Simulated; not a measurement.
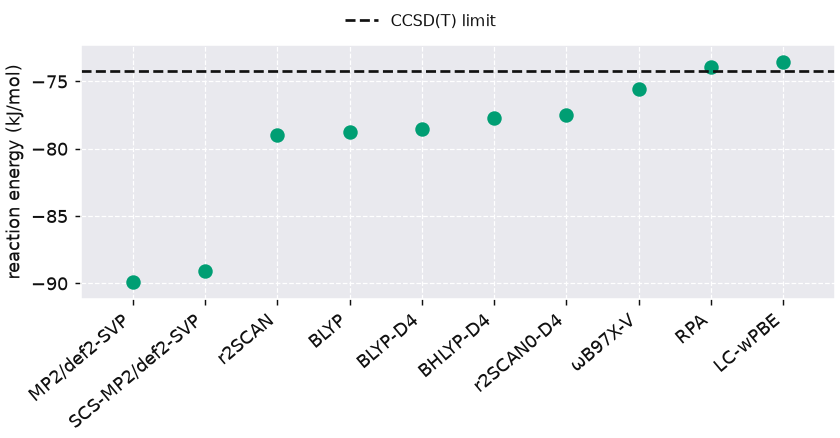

Electronic reaction energy of CH₅BOSi (CB1O[SiH2]1) + HCl (Cl) → BSiH₂OCl (ClB1O[SiH2]1) + CH₄ (C) (SMILES in brackets) at several levels (functionals in def2-TZVPP unless a basis is named), isolated molecules at PBE0-D4 triple-zeta geometries, minima by their frequencies, no zero-point or thermal terms. The line is frozen-core CCSD(T) at the basis limit (MP2 extrapolated from triple and quadruple zeta, plus CCSD(T) less MP2 in a smaller set). RPA holds a correlation term that converges slowly with the basis, so part of the distance to the limit is basis error. No dispersion term is added to r2SCAN, BLYP and LC-wPBE. The distance of MP2/def2-SVP and SCS-MP2/def2-SVP to the limit includes basis error.

> Which level comes closest to the line (CCSD(T) limit), and which misses most?

Closest RPA (−73.9 kJ/mol), against −74.2 kJ/mol; farthest MP2/def2-SVP (−89.9 kJ/mol).

> What do zero-point energy and temperature add?

Zero-point change 7.5 kJ/mol; at 298.15 K and 1 bar the CCSD(T) limit plus thermal terms gives an enthalpy of reaction of −67.8 and a free energy of −64.3 kJ/mol (harmonic PBE0-D4 modes, ideal gas).
